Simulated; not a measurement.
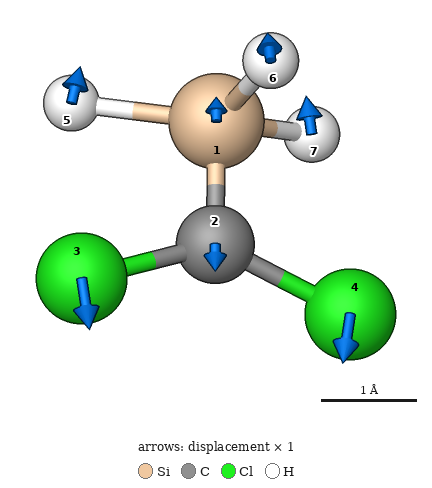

This is a relaxation of CH3Cl2Si (charge +1). The starting structure is drawn; blue arrows show the displacements, at their true length. The two geometries are superimposed by the best rigid fit.

The picture is a ball-and-stick view, seen at a tilt.



Level of theory: RKS PBE-D4/def2-SVP. Settings: force threshold 0.03 eV/Å; at most 250 steps.

Question: Atoms of which element are displaced furthest, and by how much?

Answer: Chlorine: up to 0.58 Å, against 0.42 Å for hydrogen.

Question: What happened in the run?

Answer: After 6 accepted moves (7 points after the start) the energy has fallen by 8.022 eV. The largest force component goes from 31 to 0.0047 eV/Å. The line search rejected the trial step at point 4 of the run, counted from 0. The largest moves after the best rigid fit, 0.58 Å, are those of Cl3 and Cl4. Largest moves by element: Cl 0.58 Å, H 0.42 Å, C 0.31 Å, Si 0.28 Å. Some distances before and after: Si1–Cl3 2.477 → 3.150 Å, Si1–C2 1.366 → 1.956 Å, Si1–H6 1.591 → 1.503 Å, Si1–H5 1.561 → 1.492 Å. Among the angles between lasting bonds that change: Cl3–C2–Cl4 137.7° → 118.5°, Si1–C2–Cl3 111.1° → 120.7°, C2–Si1–H5 99.2° → 105.1°. Cost: 12 s on 2 threads of Arm Neoverse V2, with other jobs on the host.
